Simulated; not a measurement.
**C2H8NaOSi (charge +1): density, localisation and related maps**

| atom | x (Å) | y (Å) | z (Å) |
| --- | --- | --- | --- |
| C | 0.1063 | 0.6144 | 1.9459 |
| C | -1.5080 | -0.8373 | -0.3246 |
| Na | 0.2632 | -3.2580 | -0.6624 |
| O | 1.1905 | -1.4317 | 0.0873 |
| Si | 0.1225 | -0.0506 | 0.2047 |
| H | 1.1047 | 0.9920 | 2.2472 |
| H | -0.2141 | -0.1536 | 2.6784 |
| H | -0.5989 | 1.4692 | 2.0133 |
| H | 0.5845 | 0.9614 | -0.8000 |
| H | -2.3141 | -0.0745 | -0.3075 |
| H | -1.4928 | -1.2157 | -1.3709 |
| H | -1.8439 | -1.6362 | 0.3736 |
| H | 2.1201 | -1.2483 | 0.3222 |

Geometry: PBE-D3(BJ)/def2-SVP.

Theory: isolated molecule in a Gaussian basis; Kohn-Sham density functional theory, functional PBE0.

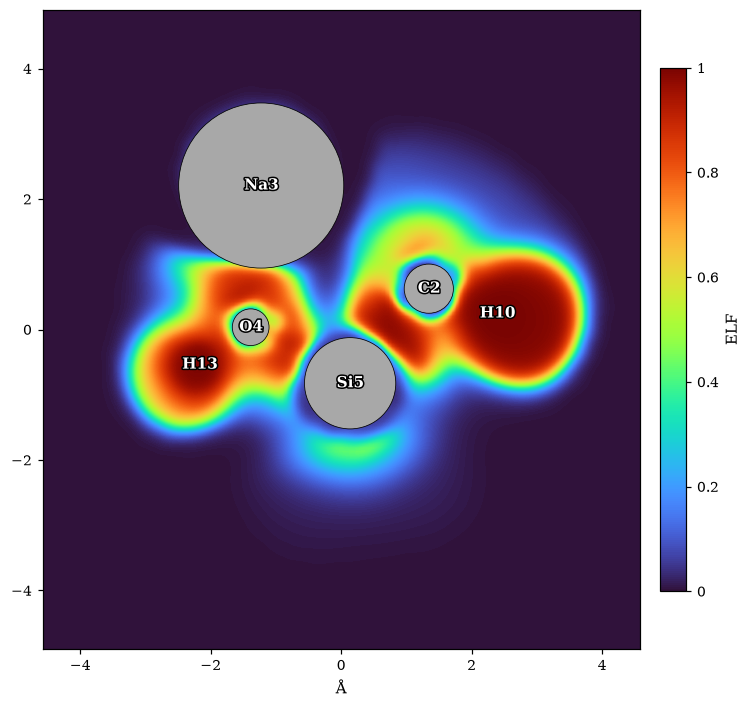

Figure 1. Electron localisation function on the plane of atoms C2, Si5 and O4. Grey discs cover the atomic cores.

Interpret the plot.

- Atoms in the plane: C, Na, O, Si and H.
- Si–O (1.75 Å): the ELF peaks at about 0.90 between the atoms (a polar covalent bond).
- C–Si (1.89 Å): the ELF peaks at about 0.95 between the atoms (a shared electron pair).
- Na–O (2.18 Å): the ELF peaks at about 0.90 in the valence shell of O, 0.6 Å from its nucleus, and is about 0.10 at the midpoint; a closed-shell, largely ionic contact.
- Na–Si (3.33 Å): the ELF is about 0.25 at the midpoint.
- O–H (0.98 Å): the ELF climbs to about 1 towards the hydrogen, as it does in any bond to H; an ordinary covalent bond to hydrogen.

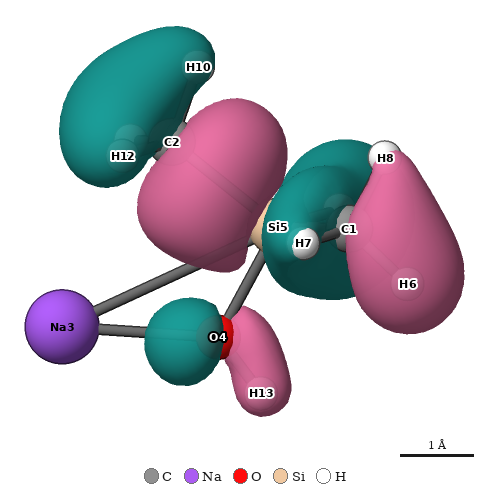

Figure 2. The HOMO−1 at ±0.08 Å⁻³ᐟ² (teal and pink are the two phases), seen at a tilt.

Describe this orbital and give its energy.

By Hirshfeld shares it lies mainly on C2 (about 35 %), Si5 (about 25 %), H9 (about 10 %) and C1 (about 10 %). Its energy is −12.94 eV.

The run behind this (13 atoms in its input) took 6.9 s of wall time on 2 threads of Arm Neoverse V1. The command was `dft run input.yaml --threads 2 --pin off --max-ram 4350MiB --events-out events.jsonl --progress --plain --runs-dir runs`. The host was shared, and the program was a development build.
